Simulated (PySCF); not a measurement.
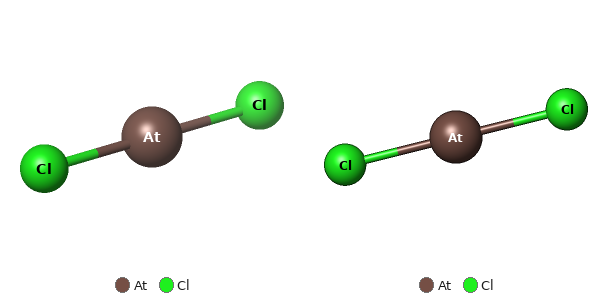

The same structure drawn twice, from different directions.

State: charge −1, singlet. Computed geometry: PBE0/def2-TZVPD with core potentials optimisation.

Q: Give the formula.

A: AtCl₂⁻, 3 atoms: 1 astatine and 2 chlorine.

Q: How many bonds of each kind are drawn?

A: 2 At–Cl. Sticks follow a distance rule.

Q: What is the point group of this geometry?

A: D∞h.

Timing: the calculation behind this (3 atoms in its input) took 28 s of wall time on 2 threads of Arm Neoverse V2. The host was shared with other jobs, which can slow a run.
